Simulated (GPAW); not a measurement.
## SnO2 (1T monolayer): sheet polarisability

What do local fields do to the response of SnO2 (1T monolayer)?

Program: GPAW 26.7.0. Level of theory: LDA and many-body steps on it, plane waves. Results are calculated unless marked as measured.

**1. The starting structure**

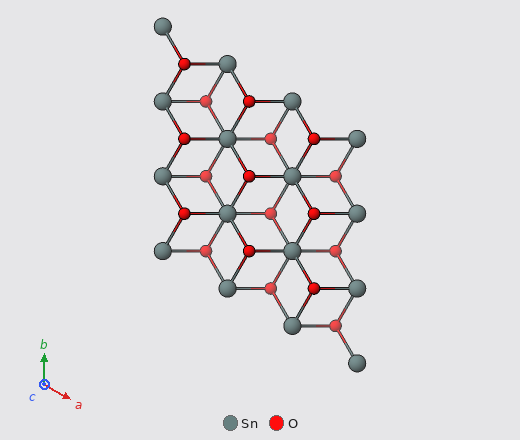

The cell as given, from above (tin teal, oxygen red). 3×3×1 cells are drawn. Some periodic images of atoms are drawn too.

The cell holds 3 atoms: 1 Sn and 2 O. Its edges and angles: a = 3.154 Å, b = 3.154 Å, c = 13.400 Å, α = 90.0°, β = 90.0°, γ = 120.0°. Vacuum lies along c.

Structure file:

```xyz
3
Lattice="3.1538 0.0000 0.0000 -1.5769 2.7313 0.0000 0.0000 0.0000 13.4000" Properties=species:S:1:pos:R:3
Sn    0.0000    0.0000    6.7000
O     0.0000    1.8208    7.6885
O     1.5769    0.9104    5.7115
```

The structure was relaxed with LDA. The runs that relaxed it are not among those shown.

**2. Empty states on the mesh, 18×18×1 mesh, 153 bands**

This step: GPAW 26.7.0; DFT, LDA, plane waves, PAW.

The sums over transitions need many empty states on a uniform mesh; this step solves for them.

run.py

```python
import json
import numpy as np
from gpaw.mpi import world
from gpaw import GPAW

calc = GPAW('gs.gpw').fixed_density(kpts={'size': (18, 18, 1), 'gamma': True},
    nbands=178,
    convergence={'bands': 153},
    txt='nscf.txt')
calc.write('full.gpw', mode='all')
res = {}
kpts = calc.get_ibz_k_points()
res['kpts'] = kpts
res['eigenvalues'] = [calc.get_eigenvalues(kpt=k) for k in range(len(kpts))]
res['n_electrons'] = calc.get_number_of_electrons()

if world.rank == 0:
    with open('result.json', 'w') as f:
        json.dump(res, f, default=lambda x: x.tolist())
```

Started as:

```bash
$ mpirun -n 4 gpaw python run.py
```

Numbers of over 12 decimals in the logs are rounded to 6 here.

Output:

```text
Diagonalizing LCAO Hamiltonian
Converting LCAO to pw mode
convergence criteria:
- Maximum integral of absolute [eigenst]ate change: 4e-08 eV^2 / valence electron
maximum number of iterations: 100

SCF iterations
|iter     |     time |      energy | eigst |  dens |
|iter:   1|  |             | +4.38 |       |
|iter:   2|  |             | +3.14 |       |
|iter:   3|  |             | +2.03 |       |
[...]
|iter:  14|  |             | -6.65 |       |
|iter:  15|  |             | -7.11 |       |
|iter:  16|  |             | -7.47c|       |
SCF steps: 16
  __  _  _
 | _ |_)|_||  |
 |__||  | ||/\| - 26.7.0

Input parameters:
  mode=PW(ecut=600.0),
  convergence={'bands': 153},
  gpts=array([18, 18, 80]),
  kpts=MonkhorstPack(size=(18, 18, 1), gamma=True),
  maxiter=100,
  nbands=178,
  occupations=Occupations(name='fermi-dirac', width=0.001, fixmagmom=False),
  parallel={},
  xc=XC(name='LDA')
# Writing to full.gpw (mode='all')
  [... matrices ...]

timing:  # [seconds]
  Total: 0.140  # ━━━━━━━━━━━━━━━━━━━━━━━━━━━━━━━━━━━━━━━━━━━━━━━━━━━━━━━━━━━
```

Wall time 3.8 min (4 MPI ranks of Arm Neoverse V1, shared host); peak memory 1.3 GiB.

Numbers from this step:

* gap: 2.998 eV
* k of the valence top: 0.5, 0.2778, 0
* k of the conduction bottom: 0, 0, 0
* least direct gap: 3.667 eV
* k points computed: 37
* lowest point of the top converged band, above the valence top: 65.5799 eV

On this mesh the gap is 2.998 eV.

**3. RPA response**

The response function is computed on a frequency grid, with local fields up to the given cutoff.

This step: linear response, RPA, on LDA, plane waves, PAW.

run.py

```python
import json
import numpy as np
from gpaw.mpi import world
from gpaw.response.df import DielectricFunction

df = DielectricFunction('full.gpw',
    ecut=50,
    nbands=153,
    eta=0.2,
    frequencies={'type': 'nonlinear', 'domega0': 0.05, 'omega2': 10.0},
    intraband=False,
    truncation='2D',
    txt='df.txt')
res = {'optical': {}, 'eels': []}
for d in 'x':
    y0, y = df.get_polarizability(direction=d, xc='RPA', filename=None)
    res['optical'][d] = [y0.real, y0.imag, y.real, y.imag]
res['w'] = df.get_frequencies()
for q_c in [[0.0555555556, 0, 0], [0.2222222222, 0, 0], [0.5, 0, 0], [0.7777777778, 0, 0], [1.2222222222, 0, 0]]:
    res['eels'].append(df.get_eels_spectrum(q_c=q_c, xc='RPA', filename=None))

if world.rank == 0:
    with open('result.json', 'w') as f:
        json.dump(res, f, default=lambda x: x.tolist())
```

Started as:

```bash
$ mpirun -n 4 gpaw python run.py
```

Output:

```text
Using integrator: PointIntegrator
NonLinearFrequencyDescriptor(from 0.000 to 92.610 eV, 384 points)
Nonperiodic BCs:  [False False  True]
Using integrator: PointIntegrator
NonLinearFrequencyDescriptor(from 0.000 to 92.610 eV, 384 points)
Nonperiodic BCs:  [False False  True]

Calculating chi0 body with:
    Ground state adapter containing:
    Number of spins: 1
    Number of kpoints: 324
    Number of irreducible kpoints: 37
    Number of completely occupied states: 13
    Number of partially occupied states: 13
    Occupied states memory: 5.1416015625 M / cpu

    Linear response parametrization:
    q_c: [0.0, 0.0, 0.0]
    Number of frequency points: 384
    Planewave cutoff: 50.0
    Number of bands: 153
    Number of planewaves: 81
    Broadening (eta): 0.2
    comm.size: 4
    kncomm.size: 4
    blockcomm.size: 1

    Memory estimate of potentially large arrays:
        chi0_wGG: 38.443359375 M / cpu
Integrating chi0 body.

Symmetries of q_c:
    Direct symmetries (Uq -> q): 12
    Indirect symmetries (TUq -> q): 0
In total 12 allowed symmetries.

  [... matrices ...]
37 groups of equivalent kpoints. 88.580247% reduction.

Integral kind: spectral function

Calculating chi0 optical extensions with:
    Ground state adapter containing:
    Number of spins: 1
    Number of kpoints: 324
    Number of irreducible kpoints: 37
    Number of completely occupied states: 13
    Number of partially occupied states: 13
    Occupied states memory: 5.1416015625 M / cpu

    Linear response parametrization:
    Number of frequency points: 384
    Planewave cutoff: 50.0
    Number of bands: 153
    Number of planewaves: 81
    Broadening (eta): 0.2
Integrating chi0 head and wings.

Symmetries of q_c:
    Direct symmetries (Uq -> q): 12
    Indirect symmetries (TUq -> q): 0
In total 12 allowed symmetries.

  [... matrices ...]
37 groups of equivalent kpoints. 88.580247% reduction.

Integral kind: spectral function wings

Calculating chi0 body with:
    Ground state adapter containing:
    Number of spins: 1
    Number of kpoints: 324
    Number of irreducible kpoints: 37
    Number of completely occupied states: 13
    Number of partially occupied states: 13
    Occupied states memory: 5.1416015625 M / cpu

    Linear response parametrization:
    q_c: [0.0555555556, 0.0, 0.0]
    Number of frequency points: 384
    Planewave cutoff: 50.0
    Number of bands: 153
    Number of planewaves: 87
    Broadening (eta): 0.2
    comm.size: 4
    kncomm.size: 4
    blockcomm.size: 1

    Memory estimate of potentially large arrays:
        chi0_wGG: 44.349609375 M / cpu
Integrating chi0 body.

Symmetries of q_c:
    Direct symmetries (Uq -> q): 2
    Indirect symmetries (TUq -> q): 0
In total 2 allowed symmetries.

  [... matrices ...]
171 groups of equivalent kpoints. 47.222222% reduction.

Integral kind: spectral function

[... 4 further calls ...]
```

The job ended after 3.2 min (4 MPI ranks; peak memory 1.9 GiB).

Numbers from this step:

* static polarisability of the sheet (Å): 1.182
* the same without local fields: 1.249

The static value is 1.18.

The Im polarisability of the sheet has structure finer than the step of the table below, so its rows give means over 2.5 eV, whole bins alone (the curve runs from 0 to 39.8 eV). Peaks (eV: height): xx, no local fields 8.00: 3.01, 13.60: 1.32; xx, local fields 8.00: 2.80, 13.60: 1.19.

RPA, broadening 0.2 eV. Table of Im polarisability of the sheet by photon energy; means over each step:

| photon energy (eV) | xx, no local fields (Å) | xx, local fields (Å) |
| --- | --- | --- |
| 2.5 | 0.0528 | 0.0520 |
| 5.0 | 0.813 | 0.812 |
| 7.5 | 1.86 | 1.73 |
| 10.0 | 1.35 | 1.23 |
| 12.5 | 1.01 | 0.890 |
| 15.0 | 0.805 | 0.772 |
| 17.5 | 0.386 | 0.375 |
| 20.0 | 0.290 | 0.300 |
| 22.5 | 0.188 | 0.188 |
| 25.0 | 0.161 | 0.158 |
| 27.5 | 0.154 | 0.146 |
| 30.0 | 0.158 | 0.136 |
| 32.5 | 0.154 | 0.141 |
| 35.0 | 0.0901 | 0.0931 |
| 37.5 | 0.0781 | 0.0820 |

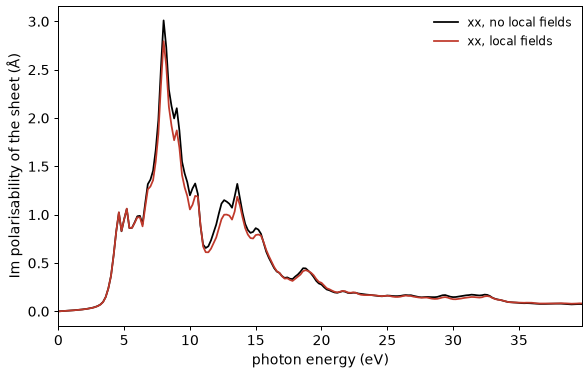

Im polarisability of the sheet against photon energy.

**4. RPA response, local-field cutoff (18×18×1 mesh, 153 bands, screening to 100 eV, broadening 0.2 eV)**

Edit run.py of step 3 so:

```diff
@@ -6,3 +6,3 @@
 df = DielectricFunction('full.gpw',
-    ecut=50,
+    ecut=100,
     nbands=153,
@@ -18,3 +18,3 @@
 res['w'] = df.get_frequencies()
-for q_c in [[0.0555555556, 0, 0], [0.2222222222, 0, 0], [0.5, 0, 0], [0.7777777778, 0, 0], [1.2222222222, 0, 0]]:
+for q_c in [[0.5, 0, 0]]:
     res['eels'].append(df.get_eels_spectrum(q_c=q_c, xc='RPA', filename=None))
```

Started as:

```bash
$ mpirun -n 4 gpaw python run.py
```

Output:

```text
Using integrator: PointIntegrator
NonLinearFrequencyDescriptor(from 0.000 to 92.610 eV, 384 points)
Nonperiodic BCs:  [False False  True]
Using integrator: PointIntegrator
NonLinearFrequencyDescriptor(from 0.000 to 92.610 eV, 384 points)
Nonperiodic BCs:  [False False  True]

Calculating chi0 body with:
    Ground state adapter containing:
    Number of spins: 1
    Number of kpoints: 324
    Number of irreducible kpoints: 37
    Number of completely occupied states: 13
    Number of partially occupied states: 13
    Occupied states memory: 5.1416015625 M / cpu

    Linear response parametrization:
    q_c: [0.0, 0.0, 0.0]
    Number of frequency points: 384
    Planewave cutoff: 100.0
    Number of bands: 153
    Number of planewaves: 267
    Broadening (eta): 0.2
    comm.size: 4
    kncomm.size: 4
    blockcomm.size: 1

    Memory estimate of potentially large arrays:
        chi0_wGG: 417.708984375 M / cpu
Integrating chi0 body.

Symmetries of q_c:
    Direct symmetries (Uq -> q): 12
    Indirect symmetries (TUq -> q): 0
In total 12 allowed symmetries.

  [... matrices ...]
37 groups of equivalent kpoints. 88.580247% reduction.

Integral kind: spectral function

Calculating chi0 optical extensions with:
    Ground state adapter containing:
    Number of spins: 1
    Number of kpoints: 324
    Number of irreducible kpoints: 37
    Number of completely occupied states: 13
    Number of partially occupied states: 13
    Occupied states memory: 5.1416015625 M / cpu

    Linear response parametrization:
    Number of frequency points: 384
    Planewave cutoff: 100.0
    Number of bands: 153
    Number of planewaves: 267
    Broadening (eta): 0.2
Integrating chi0 head and wings.

Symmetries of q_c:
    Direct symmetries (Uq -> q): 12
    Indirect symmetries (TUq -> q): 0
In total 12 allowed symmetries.

  [... matrices ...]
37 groups of equivalent kpoints. 88.580247% reduction.

Integral kind: spectral function wings

Calculating chi0 body with:
    Ground state adapter containing:
    Number of spins: 1
    Number of kpoints: 324
    Number of irreducible kpoints: 37
    Number of completely occupied states: 13
    Number of partially occupied states: 13
    Occupied states memory: 5.1416015625 M / cpu

    Linear response parametrization:
    q_c: [0.5, 0.0, 0.0]
    Number of frequency points: 384
    Planewave cutoff: 100.0
    Number of bands: 153
    Number of planewaves: 258
    Broadening (eta): 0.2
    comm.size: 4
    kncomm.size: 4
    blockcomm.size: 1

    Memory estimate of potentially large arrays:
        chi0_wGG: 390.0234375 M / cpu
Integrating chi0 body.

Symmetries of q_c:
    Direct symmetries (Uq -> q): 4
    Indirect symmetries (TUq -> q): 0
In total 4 allowed symmetries.

  [... matrices ...]
91 groups of equivalent kpoints. 71.913580% reduction.

Integral kind: spectral function
```

Run time: 62 s. Hardware: 4 MPI ranks; peak memory 5.2 GiB.

Numbers from this step:

* static polarisability of the sheet (Å): 1.162
* the same without local fields: 1.249

The static value is 1.16.

The Im polarisability of the sheet has structure finer than the step of the table below, so its rows give means over 2 eV, whole bins alone (the curve runs from 0 to 39.8 eV). Peaks (eV: height): xx, no local fields 8.0: 3.01, 13.6: 1.32; xx, local fields 8.0: 2.71, 13.6: 1.17.

RPA, broadening 0.2 eV. Im polarisability of the sheet against photon energy; means over each step:

| photon energy (eV) | xx, no local fields (Å) | xx, local fields (Å) |
| --- | --- | --- |
| 2 | 0.0257 | 0.0236 |
| 4 | 0.469 | 0.429 |
| 6 | 1.02 | 0.938 |
| 8 | 2.15 | 1.95 |
| 10 | 1.35 | 1.32 |
| 12 | 0.909 | 0.828 |
| 14 | 1.01 | 0.922 |
| 16 | 0.590 | 0.574 |
| 18 | 0.380 | 0.356 |
| 20 | 0.284 | 0.296 |
| 22 | 0.194 | 0.196 |
| 24 | 0.166 | 0.164 |
| 26 | 0.162 | 0.156 |
| 28 | 0.149 | 0.141 |
| 30 | 0.158 | 0.134 |
| 32 | 0.166 | 0.147 |
| 34 | 0.107 | 0.106 |
| 36 | 0.0814 | 0.0846 |
| 38 | 0.0776 | 0.0796 |

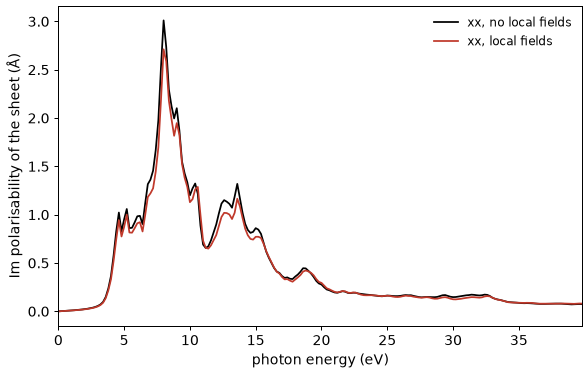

Im polarisability of the sheet, plotted against photon energy.

**5. RPA response, fewer bands (18×18×1 mesh, 15 bands, screening to 50 eV, broadening 0.2 eV)**

Edit run.py of step 4 so:

```diff
@@ -6,4 +6,4 @@
 df = DielectricFunction('full.gpw',
-    ecut=100,
-    nbands=153,
+    ecut=50,
+    nbands=15,
     eta=0.2,
@@ -18,3 +18,3 @@
 res['w'] = df.get_frequencies()
-for q_c in [[0.5, 0, 0]]:
+for q_c in []:
     res['eels'].append(df.get_eels_spectrum(q_c=q_c, xc='RPA', filename=None))
```

Started as:

```bash
$ mpirun -n 4 gpaw python run.py
```

Output:

```text
Using integrator: PointIntegrator
NonLinearFrequencyDescriptor(from 0.000 to 30.625 eV, 271 points)
Nonperiodic BCs:  [False False  True]
Using integrator: PointIntegrator
NonLinearFrequencyDescriptor(from 0.000 to 30.625 eV, 271 points)
Nonperiodic BCs:  [False False  True]

Calculating chi0 body with:
    Ground state adapter containing:
    Number of spins: 1
    Number of kpoints: 324
    Number of irreducible kpoints: 37
    Number of completely occupied states: 13
    Number of partially occupied states: 13
    Occupied states memory: 5.1416015625 M / cpu

    Linear response parametrization:
    q_c: [0.0, 0.0, 0.0]
    Number of frequency points: 271
    Planewave cutoff: 50.0
    Number of bands: 15
    Number of planewaves: 81
    Broadening (eta): 0.2
    comm.size: 4
    kncomm.size: 4
    blockcomm.size: 1

    Memory estimate of potentially large arrays:
        chi0_wGG: 27.130600 M / cpu
Integrating chi0 body.

Symmetries of q_c:
    Direct symmetries (Uq -> q): 12
    Indirect symmetries (TUq -> q): 0
In total 12 allowed symmetries.

  [... matrices ...]
37 groups of equivalent kpoints. 88.580247% reduction.

Integral kind: spectral function

Calculating chi0 optical extensions with:
    Ground state adapter containing:
    Number of spins: 1
    Number of kpoints: 324
    Number of irreducible kpoints: 37
    Number of completely occupied states: 13
    Number of partially occupied states: 13
    Occupied states memory: 5.1416015625 M / cpu

    Linear response parametrization:
    Number of frequency points: 271
    Planewave cutoff: 50.0
    Number of bands: 15
    Number of planewaves: 81
    Broadening (eta): 0.2
Integrating chi0 head and wings.

Symmetries of q_c:
    Direct symmetries (Uq -> q): 12
    Indirect symmetries (TUq -> q): 0
In total 12 allowed symmetries.

  [... matrices ...]
37 groups of equivalent kpoints. 88.580247% reduction.

Integral kind: spectral function wings
```

Run time: 4.9 s. Hardware: 4 MPI ranks; peak memory 1.3 GiB; 19 s of CPU time.

This step gave:

```
static polarisability of the sheet (Å) : 0.8715
the same without local fields          : 0.8847
```

**6. RPA response, scissors (18×18×1 mesh, 153 bands, screening to 50 eV, broadening 0.2 eV)**

Edit run.py of step 5 so:

```diff
@@ -7,3 +7,3 @@
     ecut=50,
-    nbands=15,
+    nbands=153,
     eta=0.2,
@@ -12,2 +12,3 @@
     truncation='2D',
+    eshift=0.5,
     txt='df.txt')
```

Started as:

```bash
$ mpirun -n 4 gpaw python run.py
```

Output:

```text
Using integrator: PointIntegrator
NonLinearFrequencyDescriptor(from 0.000 to 92.610 eV, 384 points)
Nonperiodic BCs:  [False False  True]
Using integrator: PointIntegrator
NonLinearFrequencyDescriptor(from 0.000 to 92.610 eV, 384 points)
Nonperiodic BCs:  [False False  True]

Calculating chi0 body with:
    Ground state adapter containing:
    Number of spins: 1
    Number of kpoints: 324
    Number of irreducible kpoints: 37
    Number of completely occupied states: 13
    Number of partially occupied states: 13
    Occupied states memory: 5.1416015625 M / cpu

[...]
Number of spins: 1
    Number of kpoints: 324
    Number of irreducible kpoints: 37
    Number of completely occupied states: 13
    Number of partially occupied states: 13
    Occupied states memory: 5.1416015625 M / cpu

    Linear response parametrization:
    Number of frequency points: 384
    Planewave cutoff: 50.0
    Number of bands: 153
    Number of planewaves: 81
    Broadening (eta): 0.2
Integrating chi0 head and wings.

Symmetries of q_c:
    Direct symmetries (Uq -> q): 12
    Indirect symmetries (TUq -> q): 0
In total 12 allowed symmetries.

  [... matrices ...]
37 groups of equivalent kpoints. 88.580247% reduction.

Integral kind: spectral function wings
```

Wall time 24 s (4 MPI ranks); peak memory 1.6 GiB.

This step gave:

- static polarisability of the sheet (Å): 1.115
- the same without local fields: 1.178

The static value is 1.12.

**7. RPA response, q off the mesh (18×18×1 mesh, 153 bands, screening to 30 eV, broadening 0.2 eV)**

Edit run.py of step 6 so:

```diff
@@ -6,3 +6,3 @@
 df = DielectricFunction('full.gpw',
-    ecut=50,
+    ecut=30,
     nbands=153,
@@ -12,3 +12,2 @@
     truncation='2D',
-    eshift=0.5,
     txt='df.txt')
@@ -19,3 +18,3 @@
 res['w'] = df.get_frequencies()
-for q_c in []:
+for q_c in [[0.137, 0, 0]]:
     res['eels'].append(df.get_eels_spectrum(q_c=q_c, xc='RPA', filename=None))
```

Started as:

```bash
$ mpirun -n 4 gpaw python run.py
```

Output:

```text
Using integrator: PointIntegrator
NonLinearFrequencyDescriptor(from 0.000 to 92.610 eV, 384 points)
Nonperiodic BCs:  [False False  True]
Using integrator: PointIntegrator
NonLinearFrequencyDescriptor(from 0.000 to 92.610 eV, 384 points)
Nonperiodic BCs:  [False False  True]

Calculating chi0 body with:
    Ground state adapter containing:
    Number of spins: 1
    Number of kpoints: 324
    Number of irreducible kpoints: 37
    Number of completely occupied states: 13
    Number of partially occupied states: 13
    Occupied states memory: 5.1416015625 M / cpu

[...]
Number of frequency points: 384
    Planewave cutoff: 30.0
    Number of bands: 153
    Number of planewaves: 49
    Broadening (eta): 0.2
    comm.size: 4
    kncomm.size: 4
    blockcomm.size: 1

    Memory estimate of potentially large arrays:
        chi0_wGG: 14.068359375 M / cpu
Integrating chi0 body.

Symmetries of q_c:
    Direct symmetries (Uq -> q): 2
    Indirect symmetries (TUq -> q): 0
In total 2 allowed symmetries.

  [... matrices ...]
171 groups of equivalent kpoints. 47.222222% reduction.

Integral kind: spectral function

--- the script ended with ---
ValueError: Requested k-point is not on the grid. Please check that your q-points of interest are commensurate with the k-point grid.
```

Elapsed: 33 s, on 4 MPI ranks; peak memory 1.5 GiB.

The run stopped with an error after 33 s.

The program's words: ValueError: Requested k-point is not on the grid. Please check that your q-points of interest are commensurate with the k-point grid.

The fault put into this input: q off the mesh.

**8. The runs together**

Times are wall times on 4 MPI ranks of Arm Neoverse V1, shared host, good to a factor of about two.

The polarisability of a sheet is α = (ε − 1) L / 4π, with L the height of the cell, and does not depend on L.

| run | static polarisability (Å) | without local fields | time |
| --- | --- | --- | --- |
| RPA response | 1.18 | 1.25 | 3.2 min |
| RPA response, local-field cutoff (18×18×1 mesh, 153 bands, screening to 100 eV, broadening 0.2 eV) | 1.16 | 1.25 | 62 s |
| RPA response, fewer bands (18×18×1 mesh, 15 bands, screening to 50 eV, broadening 0.2 eV) | 0.87 | 0.88 | 4.9 s |
| RPA response, scissors (18×18×1 mesh, 153 bands, screening to 50 eV, broadening 0.2 eV) | 1.12 | 1.18 | 24 s |

**9. Outcome**

```json
{
  "RPA response": "static polarisability (Å) 1.18",
  "RPA response, local-field cutoff (18×18×1 mesh, 153 bands, screening to 100 eV, broadening 0.2 eV)": "static polarisability (Å) 1.16",
  "RPA response, fewer bands (18×18×1 mesh, 15 bands, screening to 50 eV, broadening 0.2 eV)": "static polarisability (Å) 0.87",
  "RPA response, scissors (18×18×1 mesh, 153 bands, screening to 50 eV, broadening 0.2 eV)": "static polarisability (Å) 1.12"
}
```

In words: In the optical limit the electronic static polarisability (Å) is 1.18, against 1.25 without local fields. RPA response, local-field cutoff (18×18×1 mesh, 153 bands, screening to 100 eV, broadening 0.2 eV): static polarisability (Å) = 1.16. RPA response, fewer bands (18×18×1 mesh, 15 bands, screening to 50 eV, broadening 0.2 eV): static polarisability (Å) = 0.87. RPA response, scissors (18×18×1 mesh, 153 bands, screening to 50 eV, broadening 0.2 eV): static polarisability (Å) = 1.12. ε(0) converges slowly with a Γ-centred mesh, and this one is not shown settled. Unless a shift is named, the levels are those of the density functional, and only a kernel with a long-range part can bind an exciton.

[Paths, hosts, dates, memory and timing lines, banners, echoed tables and standing remarks are left out of the program output.]

[Logs are printed without paths, hosts, clocks, repeated set-up lines and the standing remarks that a program may print on its own settings, such as how far it seeks lower states.]

[Runs of the session that timed out or met a known fault of the program may be left out.]

[Hosts, paths, dates, database ids (printed as entryN), source tags and the programs' standing remarks are cut or masked in the printed files.]
